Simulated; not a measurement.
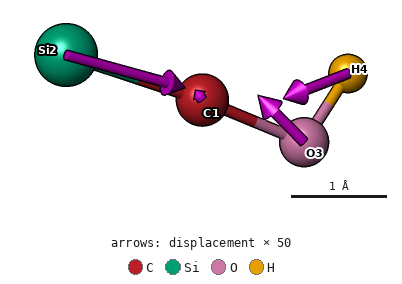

This is a relaxation of CHOSi (multiplicity 2). The starting structure is drawn; purple arrows show the displacements, 50 times their true length. The two geometries are superimposed by the best rigid fit.

The picture is a ball-and-stick view, seen at a tilt.

The calculation used an electronic-structure code, UKS PBE0-D4/def2-TZVP. Settings: force threshold 0.005 eV/Å; at most 200 steps.

What happened in the run?

Answer. The energy falls by 0.62 kcal/mol in 4 accepted moves (5 points after the start). Largest force component: 0.98 eV/Å at the start, 0.00024 eV/Å at the end. The line search rejected the trial step at point 4 of the run, counted from 0. Si2 moves most after the best rigid fit: 0.030 Å. By element the largest moves are Si 0.030 Å, H 0.018 Å, O 0.015 Å, C 0.003 Å. Some distances before and after: C1–Si2 1.718 → 1.686 Å, O3–H4 0.987 → 0.970 Å, C1–O3 1.300 → 1.289 Å.

The PBE0-D4/def2-TZVP run behind this (4 atoms in its input) needed 19 s of wall time on 2 threads of Arm Neoverse V2. The command was `dft run in.yaml --threads 2 --pin off --events-out ev --progress --plain --max-ram 4352MiB`. The host was shared, so the time is rough. The program was a development build.
